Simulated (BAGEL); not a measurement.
**SiCNCl2F (SMILES N#C[Si](F)(Cl)Cl): HF/STO-3G (density fitting with cc-pvqz-jkfit)**

Aim: the energy change on altering one bond length of SiCNCl2F at HF/STO-3G (density fitting with cc-pvqz-jkfit), from 2 runs. 

Program for the calculation: BAGEL 1.2.2.

5 further runs of the same task are left out: 5 that didn't finish.

## Step 1: Starting point

SiCNCl2F: 6 atoms, total charge 0, spin state singlet. SMILES: `N#C[Si](F)(Cl)Cl`. The coordinates come from a PBE0-D4/def2-TZVP relaxation.

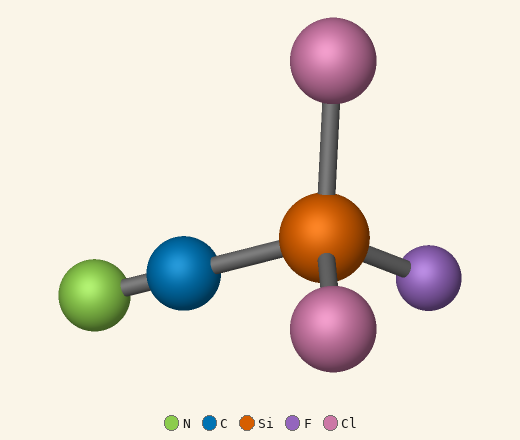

Viewed from a chosen angle; nitrogen green, carbon blue, silicon orange, fluorine purple, chlorine pink.

## Step 2: A single-point energy at HF/STO-3G (density fitting with cc-pvqz-jkfit)

input.json

```json
{ "bagel" : [

{
  "title" : "molecule",
  "basis" : "sto-3g",
  "df_basis" : "cc-pvqz-jkfit",
  "angstrom" : true,
  "geometry" : [
    { "atom" : "N", "xyz" : [       1.752600,      -1.361000,       1.114200 ] },
    { "atom" : "C", "xyz" : [       0.923100,      -0.763300,       0.585900 ] },
    { "atom" : "Si", "xyz" : [      -0.381900,       0.210300,      -0.249400 ] },
    { "atom" : "F", "xyz" : [      -1.471500,      -0.801900,      -0.758800 ] },
    { "atom" : "Cl", "xyz" : [       0.422900,       1.177100,      -1.812500 ] },
    { "atom" : "Cl", "xyz" : [      -1.203100,       1.474700,       1.074300 ] }
  ]
},

{
  "title" : "hf"
},

{
  "title" : "print",
  "file" : "orbitals.molden",
  "orbitals" : true
}

]}
```

Run with:

```bash
$ BAGEL_NUM_THREADS=1 BAGEL input.json > input.out
```

The log of the run:

```text
* using 1 threads per process

  ===============================================================
  ===============================================================

  *** Geometry ***

  { "atom" : "N", "xyz" : [      3.311934,     -2.571917,      2.105533 ] },
  { "atom" : "C", "xyz" : [      1.744406,     -1.442428,      1.107191 ] },
  { "atom" : "Si", "xyz" : [     -0.721686,      0.397409,     -0.471298 ] },
  { "atom" : "F", "xyz" : [     -2.780732,     -1.515371,     -1.433924 ] },
  { "atom" : "Cl", "xyz" : [      0.799165,      2.224397,     -3.425129 ] },
  { "atom" : "Cl", "xyz" : [     -2.273530,      2.786779,      2.030133 ] },

  Number of auxiliary basis functions:      762

  Since a DF basis is specified, we compute 2- and 3-index integrals:
    o Being stored without compression. Storage requirement is 0.011 GB

  Number of basis functions:       42
  Number of electrons      :       70

    * METHOD: MOLECULE                             0.92

  *** RHF ***

  === Nuclear Repulsion ===
   414.6372201205

      * DIIS with orbital gradients will be used.

  === RHF iteration (sto-3g) ===
      0      -1383.83262572          0.02164036           0.14
      1      -1383.94738800          0.01813852           0.12
      2      -1384.06626320          0.00186297           0.16
      3      -1384.06818943          0.00041208           0.13
      4      -1384.06844206          0.00007199           0.12
      5      -1384.06844905          0.00001354           0.12
      6      -1384.06844927          0.00000174           0.12
      7      -1384.06844928          0.00000036           0.13
      8      -1384.06844928          0.00000012           0.13
      9      -1384.06844928          0.00000008           0.13
     10      -1384.06844928          0.00000004           0.13
     11      -1384.06844928          0.00000001           0.14
     12      -1384.06844928          0.00000000           0.13
    * SCF iteration converged.

    * Permanent dipole moment:
           (    0.504638,     0.159380,     0.267354) a.u.

    * METHOD: HF                                   1.93

    * METHOD: PRINT                                0.01

  ===============================================================
```

Run time: 3.3 s. Hardware: 1 thread of Intel Xeon Platinum 8488C (Sapphire Rapids), shared host; peak memory 0.11 GiB.

## Step 3: The distorted shape

calc.json

```json
{ "bagel": [

{
  "title": "molecule",
  "basis": "sto-3g",
  "df_basis": "cc-pvqz-jkfit",
  "angstrom": true,
  "geometry": [
    { "atom": "N", "xyz": [    1.108776,   -2.134420,    2.364648 ] },
    { "atom": "C", "xyz": [    0.279276,   -1.536720,    1.836348 ] },
    { "atom": "Si", "xyz": [   -1.025724,   -0.563120,    1.001048 ] },
    { "atom": "F", "xyz": [   -2.115324,   -1.575320,    0.491648 ] },
    { "atom": "Cl", "xyz": [    0.422900,    1.177100,   -1.812500 ] },
    { "atom": "Cl", "xyz": [   -1.846924,    0.701280,    2.324748 ] }
  ]
},
{
  "title": "hf",
  "charge": 0
},
{
  "title": "print",
  "file": "orbitals.molden",
  "orbitals": true
}

]}
```

Run with:

```bash
$ BAGEL_NUM_THREADS=1 BAGEL calc.json > calc.out
```

The log of the run:

```text
* using 1 threads per process

  ===============================================================
  ===============================================================

  *** Geometry ***

  { "atom" : "N", "xyz" : [      2.095283,     -4.033469,      4.468537 ] },
  { "atom" : "C", "xyz" : [      0.527755,     -2.903980,      3.470195 ] },
  { "atom" : "Si", "xyz" : [     -1.938337,     -1.064143,      1.891707 ] },
  { "atom" : "F", "xyz" : [     -3.997383,     -2.976923,      0.929080 ] },
  { "atom" : "Cl", "xyz" : [      0.799165,      2.224397,     -3.425129 ] },
  { "atom" : "Cl", "xyz" : [     -3.490181,      1.325227,      4.393137 ] },

  Number of auxiliary basis functions:      762

  Since a DF basis is specified, we compute 2- and 3-index integrals:
    o Being stored without compression. Storage requirement is 0.011 GB

  Number of basis functions:       42
  Number of electrons      :       70

    * METHOD: MOLECULE                             0.97

  *** RHF ***

  === Nuclear Repulsion ===
   354.7787169820

      * DIIS with orbital gradients will be used.

  === RHF iteration (sto-3g) ===
      0      -1383.50045585          0.02341650           0.13
      1      -1383.30575516          0.02698906           0.12
      2      -1383.80536015          0.00422504           0.12
      3      -1383.83520808          0.00089296           0.12
      4      -1383.83592307          0.00027660           0.12
      5      -1383.83604386          0.00010274           0.12
      6      -1383.83606496          0.00005508           0.12
      7      -1383.83607540          0.00003461           0.12
      8      -1383.83608173          0.00002726           0.12
      9      -1383.83608799          0.00001897           0.12
     10      -1383.83609251          0.00000910           0.12
     11      -1383.83609330          0.00000370           0.12
     12      -1383.83609337          0.00000162           0.12
     13      -1383.83609338          0.00000078           0.12
     14      -1383.83609338          0.00000036           0.12
     15      -1383.83609338          0.00000025           0.12
     16      -1383.83609338          0.00000012           0.12
     17      -1383.83609338          0.00000009           0.12
     18      -1383.83609338          0.00000006           0.12
     19      -1383.83609338          0.00000004           0.12
     20      -1383.83609338          0.00000002           0.15
     21      -1383.83609338          0.00000001           0.12
    * SCF iteration converged.

    * Permanent dipole moment:
           (    1.213433,     1.009993,    -1.203860) a.u.

    * METHOD: HF                                   2.87

    * METHOD: PRINT                                0.01

  ===============================================================
```

Run time: 4.2 s. Hardware: 1 thread of Intel Xeon Platinum 8488C (Sapphire Rapids), shared host; peak memory 0.11 GiB.

## Step 4: Results

Level: HF/STO-3G (density fitting with cc-pvqz-jkfit).

```
                                                           quantity           value
                                          first shape: total energy  -1384.06845 Eh
                                         first shape: dipole moment          1.51 D
                                           first shape: HOMO energy       -11.87 eV
                                           first shape: LUMO energy         6.44 eV
                                         first shape: HOMO–LUMO gap        18.32 eV
                                      distorted shape: total energy  -1383.83609 Eh
                                     distorted shape: dipole moment          5.05 D
                                       distorted shape: HOMO energy        -6.97 eV
                                       distorted shape: LUMO energy        -1.27 eV
                                     distorted shape: HOMO–LUMO gap         5.70 eV
energy change with the Si3–Cl5 bond stretched from 2.006 to 3.611 Å        6.323 eV
```

One bond (distorted shape) is far stretched, which a spin-restricted single reference describes badly; a broken-symmetry solution may lie lower. With the Si3–Cl5 bond stretched from 2.006 to 3.611 Å the energy rises by 6.32 eV (610 kJ/mol). The first shape isn't relaxed at this level, so the change isn't measured from a minimum. A restricted reference can't describe the breaking bond well at this length. The minimal basis adds a large error of its own.
